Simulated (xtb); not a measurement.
## CH$_{5}$AlGeO: polarizability calculation

- system: CH$_{5}$AlGeO, SMILES O=[CH][GeH2][AlH2]
- method: PTB (xtb 6.7.1 later snapshot)

The geometry comes from this level: PBE0-D4/def2-TZVP.

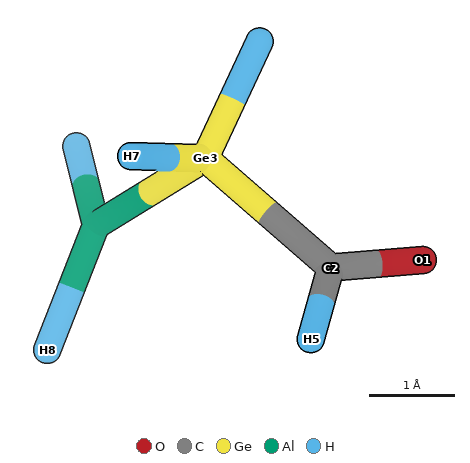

The structure (stick view, seen at a tilt; atoms are numbered from 1 in the order of the input). Sticks mark near contacts. Bond lengths as drawn: Al–Ge 2.48 Å, Al–H 1.58 to 1.59 Å, C–Ge 2.01 Å, C–H 1.12 Å, C–O 1.20 Å and Ge–H 1.54 to 1.55 Å.

The input (struc.xyz)
```
9

O     -0.55990000     0.93370000    -2.38370000
C      0.28810000     0.36690000    -1.75350000
Ge     0.54800000     0.62650000     0.22520000
Al    -0.84960000    -1.01020000     1.46130000
H      0.96240000    -0.36620000    -2.25710000
H      0.22930000     2.10010000     0.52880000
H      2.05200000     0.38550000     0.48620000
H     -0.70330000    -2.54940000     1.10740000
H     -1.87860000    -0.53310000     2.56820000
```

File .CHRG
```
0
```

File .UHF
```
0
```

Hardware: 1 thread of Arm Neoverse V1, 24 GiB of memory available, shared host.

Launch command:
```bash
xtb struc.xyz --alpha --ptb -P 1 > xtb.out 2> xtb.err
```

What the program printed
```
* xtb version 6.7.1
   ID    Z sym.   atoms
    1    8 O      1
    2    6 C      2
    3   32 Ge     3
    4   13 Al     4
    5    1 H      5-9

           -------------------------------------------------
          |                Calculation Setup                |
           -------------------------------------------------

          program call               : xtb struc.xyz --alpha --ptb -P 1
          coordinate file            : struc.xyz
          omp threads                :                     1

           -------------------------------------------------
          |                      P T B                      |
           -------------------------------------------------

                              @@@ @

          ...................................................
          :                      SETUP                      :
          :.................................................:
          :  # atomic orbitals                  77          :
          :  # shells                           35          :
          :  # electrons                        22          :
          :  # open shells                       0          :
          :  max. iterations                     2          :
          :  Hamiltonian                       PTB          :
          :  PC potential                    false          :
          :  electronic temp.          300.0000000     K    :
          :  -> integral cutoff          0.2500000E+02      :
          :  verbosity level                     2          :
          ...................................................

          --- Calculation progress: ---
              1st iteration...
              2nd iteration...
          --- Two-step SCF done. ---

           -------------------------------------------------
          |                Property Printout                |
           -------------------------------------------------

    * Orbital Energies and Occupations

         #    Occupation            Energy/Eh            Energy/eV
      -------------------------------------------------------------
         1        2.0000           -1.1985335             -32.6138
         2        2.0000           -0.8011390             -21.8001
         3        2.0000           -0.6994193             -19.0322
         4        2.0000           -0.6440845             -17.5264
         5        2.0000           -0.5624190             -15.3042
         6        2.0000           -0.5054843             -13.7549
         7        2.0000           -0.4958885             -13.4938
         8        2.0000           -0.4322447             -11.7620
         9        2.0000           -0.3958136             -10.7706
        10        2.0000           -0.3731273             -10.1533
        11        2.0000           -0.3389443              -9.2231 (HOMO)
        12                          0.0218284               0.5940 (LUMO)
        13                          0.0645846               1.7574
        14                          0.1983410               5.3971
        15                          0.2460332               6.6949
        16                          0.2516035               6.8465
        17                          0.2971896               8.0869
        18                          0.3208036               8.7295
        19                          0.3238366               8.8120
        20                          0.3408709               9.2756
        21                          0.4410851              12.0025
        22                          0.4868924              13.2490
       ...                                ...                  ...
        77                        146.9447019            3998.5689
      -------------------------------------------------------------
                  HL-Gap            0.3607727 Eh            9.8171 eV
             Fermi-level            0.0000000 Eh            0.0000 eV

    * Atomic partial charges (q)     Shell populations (p)
    ------------------------------------------------------------------------------------
      #  sym   q                     1          2          3          4          5
    ------------------------------------------------------------------------------------
      1  O    -0.14170               1.14517    0.40915    3.39028    1.12085    0.07625
      2  C    -0.05853               0.61643    0.30182    1.97674    0.75676    0.40678
      3  Ge    0.14756               0.74648    0.22381    1.86147    0.74835    0.27232
      4  Al    0.33119               0.63910    0.25400    1.15129    0.42186    0.20255
      5  H     0.01169               0.68579    0.16701    0.13551
      6  H    -0.03481               0.71804    0.24416    0.07261
      7  H    -0.03527               0.71932    0.24360    0.07234
      8  H    -0.10991               0.75010    0.31195    0.04787
      9  H    -0.11023               0.74924    0.31304    0.04795
    ------------------------------------------------------------------------------------
      total:   0.00000

Wiberg/Mayer (AO) data.
largest (>0.10) Wiberg bond orders for each atom

 ---------------------------------------------------------------------------
     #   Z sym  total        # sym  WBO       # sym  WBO       # sym  WBO
 ---------------------------------------------------------------------------
     1   8      2.095 --     2      1.973
     2   6      3.940 --     1      1.973     5      0.997     3      0.912
     3  32      3.795 --     6      0.962     7      0.954     2      0.912
                             4      0.902
     4  13      2.931 --     8      0.977     9      0.976     3      0.902
     5   1      1.074 --     2      0.997
     6   1      1.033 --     3      0.962
     7   1      1.032 --     3      0.954
     8   1      1.054 --     4      0.977
     9   1      1.053 --     4      0.976
 ---------------------------------------------------------------------------

Topologies differ in total number of bonds
Writing topology from bond orders to xtbtopo.mol

 --------------------------------------
    Molecular dipole moment (a.u.)
    X        Y        Z
 --------------------------------------
    0.5333  -0.4938   0.5502
 --------------------------------------
    Total dipole moment (a.u. / Debye):
    0.9116   2.3171

 --------------------------------------
    Molecular quadrupole tensor: (a.u.)
         X         Y         Z
    X    3.1740
    Y    0.3749   -1.3064
    Z   -6.3457    8.7926   -1.8676

 --------------------------------------
    Numerical polarizability tensor: (a.u.)
         X         Y         Z
    X   55.6970   -0.0039   -2.5050
    Y   -0.0039   56.6519   -4.0782
    Z   -2.5050   -4.0782   69.5200
 --------------------------------------
    Total isotropic dipole polarizability (a.u. / Å³):
   60.6230   8.9834

------------------------------------------------------------------------
------------------------------------------------------------------------
 total:
 *  cpu-time:     0 d,  0 h,  0 min,  0.028 sec
 * ratio c/w:     1.000 speedup
 SCF:
 *  cpu-time:     0 d,  0 h,  0 min,  0.027 sec
 * ratio c/w:     1.000 speedup
```

Standard error
```
normal termination of xtb
```

Key numbers

- outcome: converged
- electrons treated: 22
- HOMO: −9.22 eV
- LUMO: 0.59 eV
- dipole moment: 2.32 D
- peak memory: 0.076 GiB
